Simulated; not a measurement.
**Cs4C: what a guessed cell relaxes into**

Where does this trial cell of Cs4C go when cell and atoms are let free?

Computed with an electronic-structure code (DFT PBE, scalar-relativistic, plane waves, PAW, unless a step's input says otherwise).

### Step 1. Starting point

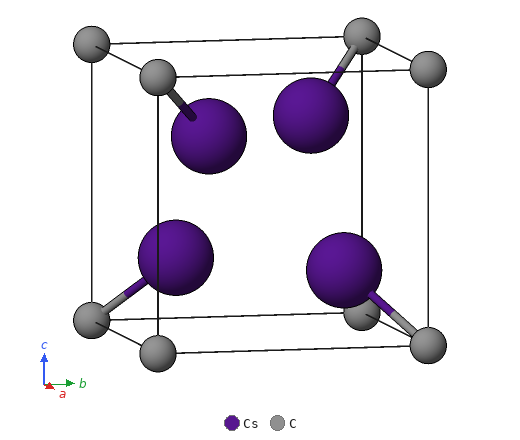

The starting structure, seen slightly off an axis (caesium purple, carbon grey). Atoms on the faces are drawn again on the opposite ones.

Structure file:

```xyz
5
Lattice="6.2334 0.0000 0.0000 0.0000 6.2334 0.0000 0.0000 0.0000 6.2334" Properties=species:S:1:pos:R:3 pbc="T T T"
Cs    1.5584    1.5584    1.5584
Cs    4.6751    4.6751    1.5584
Cs    1.5584    4.6751    4.6751
Cs    4.6751    1.5584    4.6751
C     0.0000    0.0000    0.0000
```

A structure generator made this guess: species swapped into a database cell of SnI4 (P-43m, No. 215), with C on the Sn sites and Cs on the I sites. The dimensions are guesses.

### Step 2. The guess as it stands, on a coarse mesh

Input file input.yaml:

```yaml
crystal:
  lattice:
    - [6.2334453, 0.0, 0.0]
    - [0.0, 6.2334453, 0.0]
    - [0.0, 0.0, 6.2334453]
  atoms:
    - { symbol: Cs, position: [0.25, 0.25, 0.25] }
    - { symbol: Cs, position: [0.75, 0.75, 0.25] }
    - { symbol: Cs, position: [0.25, 0.75, 0.75] }
    - { symbol: Cs, position: [0.75, 0.25, 0.75] }
    - { symbol: C, position: [0.0, 0.0, 0.0] }
basis:
  ecutwfc: 420
kpoints:
  mp_grid: { grid: [4, 4, 4] }
hamiltonian:
  xc: pbe
scf:
  occupations: { method: gaussian, width: 0.1 }
  lower_state_search: "off"
output:
  forces: true
  stress: true
  eigenvalues: true
```

The run is started by

```bash
$ dft run input.yaml --threads 1 --pin off --max-ram 2048MiB --backend cpu --events-out ev --progress --plain --runs-dir out
```

The program printed (excerpt; [...] marks lines left out):

```text
[...]
SCF converged after 8 iterations
Free energy (F): -22928.563821 eV
[...]
E sigma→0 (E₀):  -22928.539435 eV
Entropy (-TS):   -0.048772 eV (-9.754 meV/atom)
Fermi energy:    5.766949 eV
[...]
--- Forces (eV/Å), atoms counted from 1 ---
  atom   1  Cs     0.25955265     0.25955265     0.25955265
  atom   2  Cs    -0.25955265    -0.25955265     0.25955265
  atom   3  Cs     0.25955265    -0.25955265    -0.25955265
  atom   4  Cs    -0.25955265     0.25955265    -0.25955265
  atom   5  C     -0.00000000     0.00000000    -0.00000000
[...]
--- Stress (GPa, compression-positive) ---
        2.653779       0.000000       0.000000
        0.000000       2.653779       0.000000
        0.000000      -0.000000       2.653779
  P = ⅓ Tr σ = 2.6538 GPa (26.538 kbar)
--- Band table (eV; the first three rows and the last of 10) ---
  k-point 0: bands = ["-17.2807", "-17.1333", "-17.1333", "-17.1333", "-5.2344", "-4.6616", "-4.6616", "-4.1075", "-4.1075", "-4.1075", "-4.0509", "-4.0509", "-4.0509", "-3.6830", "-3.6830", "-3.6830", "-0.8409", "4.7223", "5.1091", "5.1091", "5.1091", "6.7747", "6.7747", "7.1873", "7.1873"]
[...]
```

Run time: 9.6 s. Hardware: 1 thread of Arm Neoverse N1, shared host; peak memory 0.44 GiB.

The probe gives pressure 2.7 GPa, largest force 0.45 eV/Å, gap on this mesh none (metal). The coarse relaxation is skipped.

### Step 3. Spin check on a coarse mesh

Changes to input.yaml since step 2:

```diff
@@ -10,3 +10,3 @@
     - { symbol: Cs, position: [0.75, 0.25, 0.75] }
-    - { symbol: C, position: [0.0, 0.0, 0.0] }
+    - { symbol: C, position: [0.0, 0.0, 0.0], spin: 1.0 }
 basis:
@@ -24 +24,4 @@
   eigenvalues: true
+  populations: true
+magnetization:
+  spin_polarized: true
```

The run is started by

```bash
$ dft run input.yaml --threads 1 --pin off --max-ram 2048MiB --backend cpu --events-out ev --progress --plain --runs-dir out
```

The program printed (excerpt; [...] marks lines left out):

```text
[...]
SCF converged after 16 iterations
Magnetization: 0.6912 μB (20.3456 up, 19.6544 down)
Absolute magnetization: 1.2962 μB (∫|ρ↑−ρ↓|, with the PAW one-centre terms)
Spin contamination: 0.1535 ħ² per cell (⟨S²⟩ above its minimum at these occupations)
[...]
        0.000000       2.783582      -0.000000
        0.000000      -0.000000       2.783582
  P = ⅓ Tr σ = 2.7836 GPa (27.836 kbar)
--- Band table (eV; the first three rows and the last of 20) ---
[... band rows left out ...]
[...]
--- Löwdin populations: 5 sites ---
  site symbol       q [e]    m [muB]
     0     Cs      8.4064    -0.0654
     1     Cs      8.4064    -0.0654
     2     Cs      8.4064    -0.0654
     3     Cs      8.4064    -0.0654
     4      C      5.5122     1.0042
  spilling = 0.021558 (of n_electrons = 40.000000)
```

It took 41 s on 1 thread of Arm Neoverse N1, shared host; peak memory 0.49 GiB.

Per atom:

| atom | moment in the atom's sphere (μB) | Löwdin electrons |
| --- | --- | --- |
| Cs1 | 0.01 | 8.41 |
| Cs2 | 0.01 | 8.41 |
| Cs3 | 0.01 | 8.41 |
| Cs4 | 0.01 | 8.41 |
| C5 | 0.73 | 5.51 |

The Löwdin counts miss 0.86 of the 40 electrons, which the atomic orbitals do not span, so they are no charges.

The same cell is solved with trial moments on C. The largest site moment that stays is 0.73 μB and the cell's total 0.69 μB. The workflow keeps spin only above 0.25 μB on a site, so spin is kept from here on.

[end of part 1 of 3]
